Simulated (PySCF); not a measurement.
**C3H2O2 (propiolic acid): a chain of runs**

Wanted: a structure relaxation (O3LYP/MINAO), then vibrational wavenumbers, then the energy (NEVPT2(6,5)/6-31+G**), then ionisation energies (EOM-CCSD/cc-pVDZ) of C3H2O2 (propiolic acid). The job is set up through a Python script.

The results are computed with PySCF 2.14.0.

## Step 1: Starting point

C3H2O2: 7 atoms, total charge 0, spin state singlet. SMILES: `C#CC(=O)O`. The start is not the relaxed shape. The run starts from this shape.

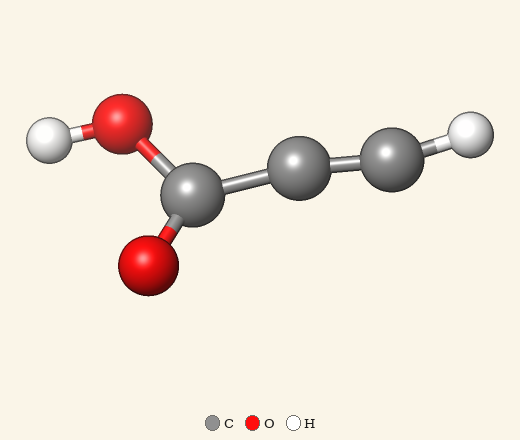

The structure, seen from a chosen angle (carbon grey, oxygen red, hydrogen white).

## Step 2: A geometry optimisation at O3LYP/MINAO (C-PCM water, max memory mb 1860) (run 1)

Input file job.py:

```python
from pyscf import gto, dft, solvent
from pyscf.geomopt.geometric_solver import kernel as optimise

system = gto.M(
    atom='''
C       -0.734442       0.172256       1.802407
C       -0.290955       0.019768       0.700138
C        0.177613      -0.372277      -0.574107
O       -0.203954      -1.282382      -1.253928
O        1.032043       0.488917      -1.287406
H       -0.989762       0.526504       2.767920
H        1.298497       0.247869      -2.176119
''',
    basis='minao',
    max_memory=1860,
    charge=0,
    spin=0,
    verbose=3,
)

calc0 = dft.RKS(system, xc='o3lyp')
calc0 = calc0.PCM()
calc0.with_solvent.method = 'C-PCM'
calc0.with_solvent.eps = 78.3553
converged, mol_eq = optimise(calc0, maxsteps=100)
print('converged:', converged)
print(mol_eq.tostring())

calc0.reset(mol_eq)
system = mol_eq
calc0.kernel()
energy = calc0.e_tot
print('Final energy', energy)
```

The run is started by

```sh
$ OMP_NUM_THREADS=1 python job.py
```

Standard output:

```text
maxiter                   100
[... 51 lines left out ...]
WARN: Mole.unit (angstrom) is changed to Bohr
[... 33 lines left out ...]
converged SCF energy = -265.463434634482
[... 83 lines left out ...]
WARN: PCM is an experimental feature. It is still in testing.
[... 60 lines left out ...]
converged SCF energy = -265.479304228462
[... 83 lines left out ...]
WARN: PCM is an experimental feature. It is still in testing.
[... 60 lines left out ...]
converged SCF energy = -265.479356881092
[... 71 lines left out ...]
Converged! =D
[... 1 line left out ...]
converged: True
C          -0.70298454        0.27323228        1.89194898
C          -0.27711576        0.01421292        0.70502037
C           0.15433875       -0.41885692       -0.72434630
O          -0.28175899       -1.53018945       -1.32775883
O           1.08480972        0.56751899       -1.26955956
H          -1.08513124        0.53665226        3.00130800
H           1.33833192        0.19165804       -2.27132247

WARN: PCM is an experimental feature. It is still in testing.
Features and APIs may be changed in the future.

converged SCF energy = -265.479356993417
Final energy -265.47935699341747
```

Wall time 7.1 min (1 thread of Intel Xeon at 2.50GHz (Skylake/Cascade Lake), shared host); peak memory 0.43 GiB.

Step by step:

```tsv
step	energy from the first frame kept (eV)	largest force (eV/Å)
0	0.0000	13.5575
1	-2.4727	3.6949
2	-2.7801	1.1295
3	-2.8955	0.3273
4	-2.9014	0.1255
5	-2.9034	0.1122
6	-2.9045	0.0963
7	-2.9053	0.0740
8	-2.9058	0.0643
9	-2.9059	0.0277
10	-2.9059	0.0088
11	-2.9060	0.0126
12	-2.9060	0.0153
13	-2.9060	0.0118
```

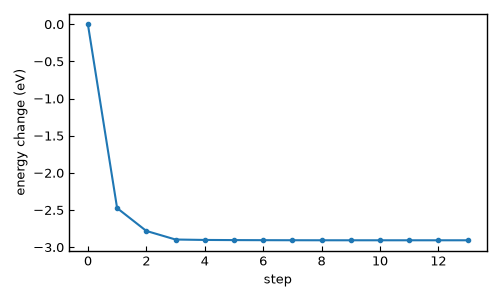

Energy along the run.

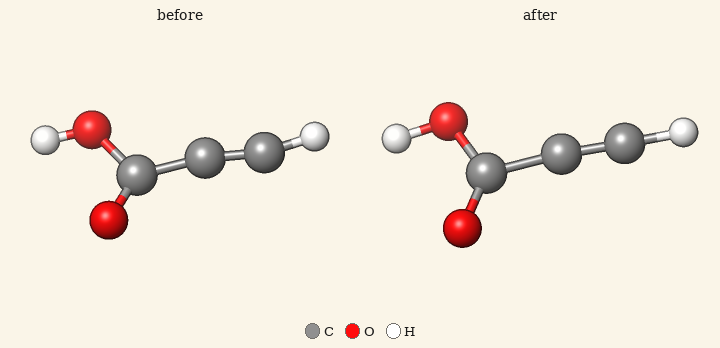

Before and after, at one scale.

After the run. Bond lengths: C1–C2 1.287 Å, C2–C3 1.555 Å, C3–O4 1.338 Å, C3–O5 1.461 Å, C1–H6 1.203 Å, O5–H7 1.100 Å. Angles: C1–C2–C3 174.6°, C2–C3–O4 123.8°, C2–C3–O5 109.4°, O4–C3–O5 126.9°, C2–C1–H6 178.7°, C3–O5–H7 104.8°.

## Step 3: The harmonic vibrations at O3LYP/MINAO (C-PCM water, max memory mb 1860) (run 2)

Input file input.py:

```python
from pyscf import gto, dft, solvent, symm
from pyscf.hessian import thermo

mol = gto.M(
    atom='''
C       -0.748463       0.505168       2.153606
C       -0.322594       0.246149       0.966677
C        0.108861      -0.186921      -0.462689
O       -0.327237      -1.298253      -1.066102
O        1.039332       0.799455      -1.007903
H       -1.130609       0.768588       3.262965
H        1.292854       0.423594      -2.009665
''',
    basis='minao',
    verbose=3,
    max_memory=1860,
)

ks = dft.RKS(mol)
ks.xc = 'o3lyp'
ks = ks.PCM()
ks.with_solvent.method = 'C-PCM'
ks.with_solvent.eps = 78.3553  # water
ks.kernel()

energy = ks.e_tot
print(f'total energy: {energy:.8f} hartree')
hess = ks.Hessian().kernel()
modes = thermo.harmonic_analysis(mol, hess)
thermo.dump_normal_mode(mol, modes)
symm.geom.TOLERANCE = 1e-3  # for the symmetry number
th = thermo.thermo(ks, modes['freq_au'], 200, 101325)
thermo.dump_thermo(mol, th)
```

The run is started by

```sh
$ OMP_NUM_THREADS=1 python input.py
```

Standard output:

```text
WARN: PCM is an experimental feature. It is still in testing.
Features and APIs may be changed in the future.

converged SCF energy = -265.479356993485
total energy: -265.47935699 hartree
[... 84 lines left out ...]
Gibbs free energy [Eh] -265.46067
```

It took 3.7 min on 1 thread of Intel Xeon at 2.50GHz (Skylake/Cascade Lake), shared host; peak memory 0.51 GiB.

## Step 4: The energy at NEVPT2(6,5)/6-31+G(d,p) (sfX2C, Cartesian functions, max memory mb 1860) (run 3)

Input file job.py:

```python
from pyscf import gto, scf, mcscf, mrpt

system = gto.M(
    atom='''
C     -0.702985     0.273232     1.891949
C     -0.277116     0.014213     0.705020
C      0.154339    -0.418857    -0.724346
O     -0.281759    -1.530189    -1.327759
O      1.084810     0.567519    -1.269560
H     -1.085131     0.536652     3.001308
H      1.338332     0.191658    -2.271322
''',
    basis='6-31+g**',
    cart=True,
    max_memory=1860,
    verbose=4,
)

hf = scf.RHF(system)
hf = hf.sfx2c1e()
hf.kernel()

cas = mcscf.CASSCF(hf, 5, 6)
cas.fix_spin_(ss=0.0)
cas.natorb = True
cas.kernel()
e_pt2 = mrpt.NEVPT(cas).kernel()
energy = cas.e_tot + e_pt2
print('Final energy', energy)
```

The run is started by

```sh
$ OMP_NUM_THREADS=1 python job.py
```

Standard output:

```text
PySCF version 2.14.0

[... 72 lines left out ...]
converged SCF energy = -264.47715222891
[... 23 lines left out ...]
sorting_mo_energy = False
[... 68 lines left out ...]
1-step CASSCF converged in  27 macro (384 JK  82 micro) steps
[... 2 lines left out ...]
Natural orbital (expansion on meta-Lowdin AOs) in CAS space
[... 15 lines left out ...]
CASSCF energy = -264.556890032037
[... 6 lines left out ...]
Natural orbital (expansion on meta-Lowdin AOs) in CAS space
[... 23 lines left out ...]
Nevpt2 Energy = -0.719951959862601
Final energy -265.2768419918994
```

Run time: 2.5 min. Hardware: 1 thread of Intel Xeon at 2.50GHz (Skylake/Cascade Lake), shared host; peak memory 0.34 GiB.

## Step 5: Ionisation energies at EOM-CCSD/cc-pVDZ (max memory mb 1860, root kind ip) (run 4)

Input file job.py:

```python
# C#CC(=O)O
import numpy
from pyscf import gto, scf, cc

mol = gto.Mole()
mol.atom = [
    ('C', (-0.702985, 0.273232, 1.891949)),
    ('C', (-0.277116, 0.014213, 0.705020)),
    ('C', (0.154339, -0.418857, -0.724346)),
    ('O', (-0.281759, -1.530189, -1.327759)),
    ('O', (1.084810, 0.567519, -1.269560)),
    ('H', (-1.085131, 0.536652, 3.001308)),
    ('H', (1.338332, 0.191658, -2.271322)),
]
mol.verbose = 3
mol.spin = 0
mol.max_memory = 1860
mol.basis = 'cc-pvdz'
mol.build()

mf = scf.RHF(mol)
mf.kernel()

mycc = cc.CCSD(mf)
mycc.kernel()
e_tot = mycc.e_tot
print(f'total energy: {e_tot:.8f} hartree')

e, vec = mycc.ipccsd(nroots=2)
roots = numpy.atleast_1d(e) * 27.211386
print('EOM-IP-CCSD roots (eV)')
for i, w in enumerate(roots, 1):
    print('%3d %10.4f' % (i, w))
```

The run is started by

```sh
$ OMP_NUM_THREADS=1 python job.py
```

Standard output:

```text
converged SCF energy = -264.348051933394
E(CCSD) = -265.1547870530146  E_corr = -0.8067351196206121
total energy: -265.15478705 hartree
EOM-IP-CCSD roots (eV)
  1    10.5855
  2    11.0609
```

It took 43 s on 1 thread of Intel Xeon at 2.50GHz (Skylake/Cascade Lake), shared host; peak memory 0.49 GiB.

## Step 6: What came out

```
                                                                  quantity             value
                               run 1, O3LYP/MINAO: total energy at the end     -265.47936 Eh
                                         run 1, O3LYP/MINAO: dipole moment            1.61 D
                                           run 1, O3LYP/MINAO: HOMO energy          -8.85 eV
                                           run 1, O3LYP/MINAO: LUMO energy          -4.38 eV
                                         run 1, O3LYP/MINAO: HOMO–LUMO gap           4.47 eV
                            run 1, O3LYP/MINAO: solvent term in the energy      -47.9 kJ/mol
                            run 2, O3LYP/MINAO: lowest harmonic wavenumber          143 cm⁻¹
                           run 2, O3LYP/MINAO: highest harmonic wavenumber         3046 cm⁻¹
                                     run 2, O3LYP/MINAO: zero-point energy       95.1 kJ/mol
run 2, O3LYP/MINAO: ideal-gas entropy at 200 K (symmetry number 1 as used)  66.2 cal/(mol K)
                                 run 3, NEVPT2(6,5)/6-31+G**: total energy     -265.27684 Eh
         run 3, NEVPT2(6,5)/6-31+G**: dipole moment (Hartree–Fock density)            2.37 D
          run 3, NEVPT2(6,5)/6-31+G**: HOMO energy (Hartree–Fock orbitals)         -11.37 eV
          run 3, NEVPT2(6,5)/6-31+G**: LUMO energy (Hartree–Fock orbitals)           1.21 eV
        run 3, NEVPT2(6,5)/6-31+G**: HOMO–LUMO gap (Hartree–Fock orbitals)          12.58 eV
                run 4, EOM-CCSD/cc-pVDZ: ground-state or mean-field energy     -265.15479 Eh
             run 4, EOM-CCSD/cc-pVDZ: dipole moment (Hartree–Fock density)            2.22 D
              run 4, EOM-CCSD/cc-pVDZ: HOMO energy (Hartree–Fock orbitals)         -11.21 eV
              run 4, EOM-CCSD/cc-pVDZ: LUMO energy (Hartree–Fock orbitals)           1.68 eV
            run 4, EOM-CCSD/cc-pVDZ: HOMO–LUMO gap (Hartree–Fock orbitals)          12.89 eV
                               run 4, EOM-CCSD/cc-pVDZ: correlation energy        -806.7 mEh
                                    run 4, EOM-CCSD/cc-pVDZ: T1 diagnostic             0.020
                          run 4, EOM-CCSD/cc-pVDZ: first ionisation energy          10.59 eV
```

In words: The optimisation (run 1, O3LYP/MINAO) took 13 steps and changed the energy by -2.906 eV. All 15 modes are real, so the shape is a minimum at this level. Mulliken charges (run 2, O3LYP/MINAO) run from -0.41 on O5 to +0.45 on H7; they depend strongly on the basis. Mulliken charges (run 4, EOM-CCSD/cc-pVDZ) of the mean-field density run from -0.41 on O4 to +0.39 on C3; they depend strongly on the basis.
